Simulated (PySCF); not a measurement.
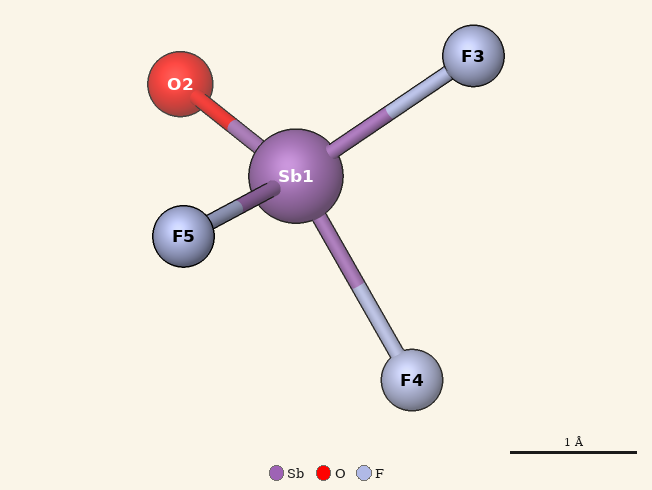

Orthographic view. Distant atoms are faded towards the background colour. The computed structure is the end point of a PBE0/def2-SVP with core potentials optimisation.

Give the geometry as a Z-matrix, atoms in numerical order, with these reference atoms: 2 to 1; 3 to 1, 2; 4 to 1, 2, 3; 5 to 1, 2, 3.

```
Sb 
O    1   1.809
F    1   1.894   2   119.9
F    1   1.894   2   119.9   3  -120.0
F    1   1.894   2   119.9   3   120.0
```

Run time: the calculation behind this (5 atoms in its input) took 54 s on 2 threads of Arm Neoverse N1. The host was shared, so the time is rough.
